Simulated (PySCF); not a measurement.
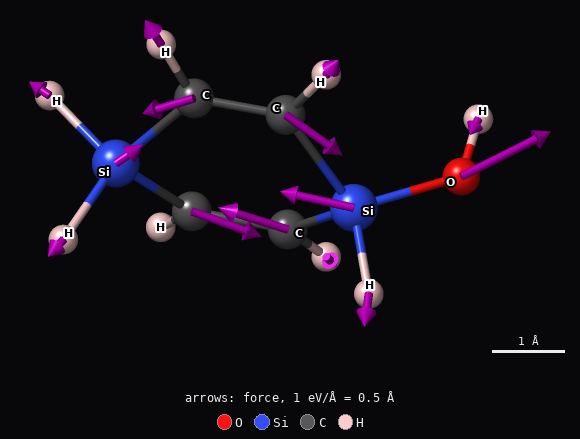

Starting geometry of C$_{4}$H$_{8}$OSi$_{2}$ with the computed forces as purple arrows. A ball-and-stick model, seen from a free direction.

The start comes from GFN2-xTB. Its atoms were then displaced at random by about 0.01 Å.

Level of theory: PBE0-D3(BJ)/def2-SVP geometry optimisation, gas phase in PySCF. 

Is this structure relaxed? If not, where do the atoms go?

It isn't relaxed: the largest force vector, on the O atom, is 2.91 eV/Å. The final displacements have little in common with the starting forces (cosine between the two patterns 0.03). The atom that moves furthest after the best rigid fit is an H atom (0.67 Å). Largest moves by element: H 0.67 Å, O 0.48 Å, Si 0.25 Å, C 0.25 Å. Among the contacts that change: O–Si 1.601 → 1.672 Å, Si–Si 3.429 → 3.499 Å, H–Si 1.439 → 1.489 Å, H–Si 1.459 → 1.498 Å. Among the angles between lasting bonds that change: Si–O–H 123.3° → 115.7°, H–Si–H 110.0° → 106.5°, Si–C–C 122.5° → 125.5°. Among other motions, torsion angles change about C–Si by about 20°, C–Si by about 20°, C–Si by about 20°. Over 9 geometry steps the energy falls by 7.37 kcal/mol.

Run time: the PBE0-D3(BJ)/def2-SVP geometry optimisation behind this (15 atoms in its input) needed 86 s of wall time on one thread of Arm Neoverse V2, with a peak memory of 0.59 GiB. The host was shared with other jobs.
